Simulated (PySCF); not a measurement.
# singlet CH2N+ at 4 levels

Aim: a comparison of 4 runs (HF/STO-3G, HF/3-21G, B3LYP/6-31G*, SCS-MP2/def2-TZVPP) of singlet CH2N+. The job is set up through a Python script.

The calculation is run with PySCF 2.14.0.

1 further run of the same task is left out (set aside as unsound or not needed).

## 1. The molecule

CH2N+: 4 atoms, total charge +1, spin state singlet. As SMILES of the parent species, `C=[N]`. The coordinates come from a PBE0-D4/def2-TZVP relaxation. That shape belongs to the parent species and isn't relaxed for this state.

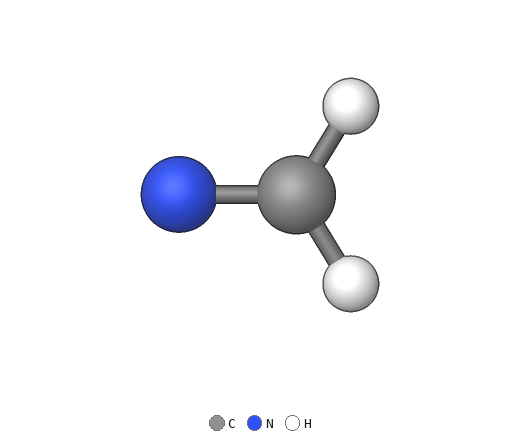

The structure, seen from a chosen angle (carbon grey, nitrogen blue, hydrogen white).

## 2. The energy at HF/STO-3G (run 1)

File mol.xyz:

```xyz
4

C     -0.013600    -0.011010    -0.014470
N      0.727340     0.588370     0.773760
H     -0.870960     0.487800    -0.486820
H      0.157230    -1.065160    -0.272460
```

File run.py:

```python
from pyscf import gto

molecule = gto.Mole()
molecule.atom = 'mol.xyz'
molecule.basis = 'sto-3g'
molecule.charge = 1
molecule.max_memory = 1860
molecule.spin = 0
molecule.verbose = 4
molecule.build()

mf = molecule.RHF()
mf.conv_tol = 1e-10
mf.kernel()
if not mf.converged:
    mf = mf.newton().run(mf.mo_coeff, mf.mo_occ)

e_final = mf.e_tot
print('E = %.10f Eh' % e_final)
```

On the command line:

```console
$ OMP_NUM_THREADS=1 python run.py
```

Log:

```text
PySCF version 2.14.0

[INPUT] num. atoms = 4
[INPUT] num. electrons = 14
[INPUT] charge = 1
[INPUT] spin (= nelec alpha-beta = 2S) = 0
[INPUT] symmetry False subgroup None
[INPUT] Mole.unit = angstrom
[INPUT] Symbol           X                Y                Z      unit          X                Y                Z       unit  Magmom
[INPUT]  1 C     -0.013600000000  -0.011010000000  -0.014470000000 AA   -0.025700275294  -0.020805884631  -0.027344337022 Bohr   0.0
[INPUT]  2 N      0.727340000000   0.588370000000   0.773760000000 AA    1.374473399441   1.111858159910   1.462194486143 Bohr   0.0
[INPUT]  3 H     -0.870960000000   0.487800000000  -0.486820000000 AA   -1.645875865451   0.921808403563  -0.919956471961 Bohr   0.0
[INPUT]  4 H      0.157230000000  -1.065160000000  -0.272460000000 AA    0.297121638565  -2.012860678842  -0.514874779899 Bohr   0.0

nuclear repulsion = 27.6681702348594
number of shells = 8
number of NR pGTOs = 36
number of NR cGTOs = 12
basis = sto-3g
ecp = {}

******** <class 'pyscf.scf.hf.RHF'> ********
method = RHF
initial guess = minao
damping factor = 0
level_shift factor = 0
DIIS = <class 'pyscf.scf.diis.CDIIS'>
diis_start_cycle = 1
diis_space = 8
diis_damp = 0
SCF conv_tol = 1e-10
SCF conv_tol_grad = None
SCF max_cycles = 50
direct_scf = True
direct_scf_tol = 1e-13
Set gradient conv threshold to 1e-05
Initial guess from minao.
init E= -92.279079053851
  HOMO = -0.303252356167248  LUMO = -0.0988628824983105  gap/eV = 5.56172
cycle= 1 E= -91.8699481969956  delta_E= 0.409  |g|= 0.27  |ddm|= 2.57
  HOMO = -0.856876343205851  LUMO = -0.278618378713233  gap/eV = 15.73520
cycle= 2 E= -91.8956544693576  delta_E= -0.0257  |g|= 0.14  |ddm|= 0.395
  HOMO = -0.856767712933565  LUMO = -0.292208473096175  gap/eV = 15.36244
cycle= 3 E= -91.9020496932477  delta_E= -0.0064  |g|= 0.0465  |ddm|= 0.191
  HOMO = -0.845992010051609  LUMO = -0.266522142454576  gap/eV = 15.76818
cycle= 4 E= -91.9036972159963  delta_E= -0.00165  |g|= 0.0134  |ddm|= 0.0819
  HOMO = -0.851798972039185  LUMO = -0.265755610424252  gap/eV = 15.94705
cycle= 5 E= -91.9039518632637  delta_E= -0.000255  |g|= 0.00398  |ddm|= 0.0427
  HOMO = -0.851173776461369  LUMO = -0.26400307234358  gap/eV = 15.97773
cycle= 6 E= -91.903965624008  delta_E= -1.38e-05  |g|= 0.000917  |ddm|= 0.0122
  HOMO = -0.851227985966618  LUMO = -0.263793653537533  gap/eV = 15.98490
cycle= 7 E= -91.903966201918  delta_E= -5.78e-07  |g|= 7.13e-05  |ddm|= 0.00306
  HOMO = -0.851202906858861  LUMO = -0.263788235141263  gap/eV = 15.98437
cycle= 8 E= -91.9039662046925  delta_E= -2.77e-09  |g|= 7.04e-06  |ddm|= 0.000175
  HOMO = -0.85120395170102  LUMO = -0.263786310965824  gap/eV = 15.98445
cycle= 9 E= -91.9039662047099  delta_E= -1.74e-11  |g|= 5.96e-07  |ddm|= 1.36e-05
  HOMO = -0.851203510749277  LUMO = -0.263786246275284  gap/eV = 15.98444
Extra cycle  E= -91.9039662047102  delta_E= -3.13e-13  |g|= 2.58e-07  |ddm|= 1.02e-06
converged SCF energy = -91.9039662047102
E = -91.9039662047 Eh
```

It took 0.82 s on 1 thread of Arm Neoverse V1, shared host; peak memory 0.12 GiB.

## 3. A single-point energy at HF/3-21G (run 2)

File run.py:

```python
from pyscf import gto

molecule = gto.M(
    atom=[
    ('C', (-0.013600, -0.011010, -0.014470)),
    ('N', (0.727340, 0.588370, 0.773760)),
    ('H', (-0.870960, 0.487800, -0.486820)),
    ('H', (0.157230, -1.065160, -0.272460)),
],
    basis='3-21g',
    charge=1,
    verbose=3,
    max_memory=1860,
)

myscf = molecule.RHF()
myscf.conv_tol = 1e-10
myscf.kernel()
if not myscf.converged:
    myscf = myscf.newton().run(myscf.mo_coeff, myscf.mo_occ)

e_tot = myscf.e_tot
print('Final energy', e_tot)
```

On the command line:

```console
$ OMP_NUM_THREADS=1 python run.py
```

Log:

```text
converged SCF energy = -92.5268911752337
Final energy -92.52689117523367
```

It took 0.76 s on 1 thread of Arm Neoverse V1, shared host; peak memory 0.12 GiB.

Run 3 isn't shown in full; the table further down has it.

## 4. A single-point energy at SCS-MP2/def2-TZVPP (run 4)

File start.xyz:

```xyz
4

C     -0.013600    -0.011010    -0.014470
N      0.727340     0.588370     0.773760
H     -0.870960     0.487800    -0.486820
H      0.157230    -1.065160    -0.272460
```

File job.py:

```python
from pyscf import gto, scf, mp

mol = gto.M(
    atom='start.xyz',
    verbose=4,
    charge=1,
    basis='def2-tzvpp',
    spin=0,
    max_memory=1860,
)

mf = scf.RHF(mol)
mf.conv_tol = 1e-10
mf.kernel()
if not mf.converged:
    mf = mf.newton().run(mf.mo_coeff, mf.mo_occ)

pt = mp.MP2(mf, frozen=2).run()
energy = mf.e_tot + 1.2 * pt.e_corr_os + pt.e_corr_ss / 3
print('E(%s) = %.9f' % ('SCS-MP2', energy))
```

On the command line:

```console
$ OMP_NUM_THREADS=1 python job.py
```

Log:

```text
PySCF version 2.14.0

[INPUT] num. atoms = 4
[INPUT] num. electrons = 14
[INPUT] charge = 1
[INPUT] spin (= nelec alpha-beta = 2S) = 0
[INPUT] symmetry False subgroup None
[INPUT] Mole.unit = angstrom
[INPUT] Symbol           X                Y                Z      unit          X                Y                Z       unit  Magmom
[INPUT]  1 C     -0.013600000000  -0.011010000000  -0.014470000000 AA   -0.025700275294  -0.020805884631  -0.027344337022 Bohr   0.0
[INPUT]  2 N      0.727340000000   0.588370000000   0.773760000000 AA    1.374473399441   1.111858159910   1.462194486143 Bohr   0.0
[INPUT]  3 H     -0.870960000000   0.487800000000  -0.486820000000 AA   -1.645875865451   0.921808403563  -0.919956471961 Bohr   0.0
[INPUT]  4 H      0.157230000000  -1.065160000000  -0.272460000000 AA    0.297121638565  -2.012860678842  -0.514874779899 Bohr   0.0

nuclear repulsion = 27.6681702348594
number of shells = 34
number of NR pGTOs = 124
number of NR cGTOs = 90
basis = def2-tzvpp
ecp = {}

******** <class 'pyscf.scf.hf.RHF'> ********
method = RHF
initial guess = minao
damping factor = 0
level_shift factor = 0
DIIS = <class 'pyscf.scf.diis.CDIIS'>
diis_start_cycle = 1
diis_space = 8
diis_damp = 0
SCF conv_tol = 1e-10
SCF conv_tol_grad = None
SCF max_cycles = 50
direct_scf = True
direct_scf_tol = 1e-13
Set gradient conv threshold to 1e-05
[... 1 set-up line as earlier in the session ...]
init E= -93.4376793543506
  HOMO = -0.366588363492127  LUMO = -0.169395400823312  gap/eV = 5.36589
cycle= 1 E= -92.9971854679664  delta_E= 0.44  |g|= 0.497  |ddm|= 1.37
  HOMO = -0.92571451709626  LUMO = -0.405552962587173  gap/eV = 14.15432
cycle= 2 E= -93.0790537865606  delta_E= -0.0819  |g|= 0.152  |ddm|= 0.391
  HOMO = -0.839966984742922  LUMO = -0.316144041126222  gap/eV = 14.25395
cycle= 3 E= -93.087293703612  delta_E= -0.00824  |g|= 0.05  |ddm|= 0.114
  HOMO = -0.845405406759944  LUMO = -0.304367426816171  gap/eV = 14.72239
cycle= 4 E= -93.0896813565157  delta_E= -0.00239  |g|= 0.0207  |ddm|= 0.06
  HOMO = -0.847354769430922  LUMO = -0.299446552784403  gap/eV = 14.90934
cycle= 5 E= -93.0902313684644  delta_E= -0.00055  |g|= 0.00759  |ddm|= 0.031
  HOMO = -0.849148922014372  LUMO = -0.299436905917908  gap/eV = 14.95843
cycle= 6 E= -93.0902923258669  delta_E= -6.1e-05  |g|= 0.00443  |ddm|= 0.0109
  HOMO = -0.849200267880029  LUMO = -0.298557390355697  gap/eV = 14.98376
cycle= 7 E= -93.0903025282437  delta_E= -1.02e-05  |g|= 0.000923  |ddm|= 0.0052
  HOMO = -0.849158073030139  LUMO = -0.298387205754352  gap/eV = 14.98724
cycle= 8 E= -93.0903031132726  delta_E= -5.85e-07  |g|= 0.000196  |ddm|= 0.00159
  HOMO = -0.84915237360994  LUMO = -0.298361674746694  gap/eV = 14.98778
cycle= 9 E= -93.0903031303867  delta_E= -1.71e-08  |g|= 2.27e-05  |ddm|= 0.000311
  HOMO = -0.849151410493619  LUMO = -0.29836244731311  gap/eV = 14.98773
cycle= 10 E= -93.0903031306248  delta_E= -2.38e-10  |g|= 2.25e-06  |ddm|= 2.8e-05
  HOMO = -0.849151728056967  LUMO = -0.298362124770122  gap/eV = 14.98775
cycle= 11 E= -93.090303130626  delta_E= -1.17e-12  |g|= 2.91e-07  |ddm|= 4.23e-06
  HOMO = -0.849151576550227  LUMO = -0.298362053153461  gap/eV = 14.98775
Extra cycle  E= -93.0903031306272  delta_E= -1.19e-12  |g|= 1.17e-07  |ddm|= 3.7e-07
converged SCF energy = -93.0903031306272

******** <class 'pyscf.mp.mp2.RMP2'> ********
nocc = 5, nmo = 88
frozen orbitals 2
E(RMP2) = -93.392355640869  E_corr = -0.302052510241814
E(SCS-RMP2) = -93.3966537469933  E_corr = -0.306350616366122
E_corr(same-spin) = -0.0647450722200632
E_corr(oppo-spin) = -0.237307438021751
E(SCS-MP2) = -93.396653747
```

Wall time 1.8 s (1 thread of Arm Neoverse V1, shared host); peak memory 0.19 GiB.

## 5. All runs side by side

| run | level | integration grid | frozen core orbitals | energy (Eh) | HOMO energy (eV) | LUMO energy (eV) | HOMO–LUMO gap (eV) | wall time |
| --- | --- | --- | --- | --- | --- | --- | --- | --- |
| 1 | HF/STO-3G | – | – | -91.903966 | -23.16 | -7.18 | 15.98 | 0.82 s |
| 2 | HF/3-21G | – | – | -92.526891 | -23.17 | -8.18 | 14.99 | 0.76 s |
| 3 | B3LYP/6-31G* (spherical functions) | 5 | – | -93.590877 | -19.21 | -13.87 | 5.34 | 3.3 s |
| 4 | SCS-MP2/def2-TZVPP | – | 2 | -93.396654 | -23.11 | -8.12 | 14.99 | 1.8 s |

## 6. What came out

```
                                          quantity         value
                               run 4: total energy  -93.39665 Eh
        run 4: HOMO energy (Hartree–Fock orbitals)     -23.11 eV
        run 4: LUMO energy (Hartree–Fock orbitals)      -8.12 eV
      run 4: HOMO–LUMO gap (Hartree–Fock orbitals)      14.99 eV
run 4: correlation energy (2 core orbitals frozen)    -306.4 mEh
```

In words: Over runs 1, 2, 3 the HOMO–LUMO gap runs from 5.34 eV (B3LYP/6-31G*) to 15.98 eV (HF/STO-3G). The two ends differ in method and basis. In run 1 the basis is minimal, so the values are rough. All runs together took 6.7 s, the longest 3.3 s.
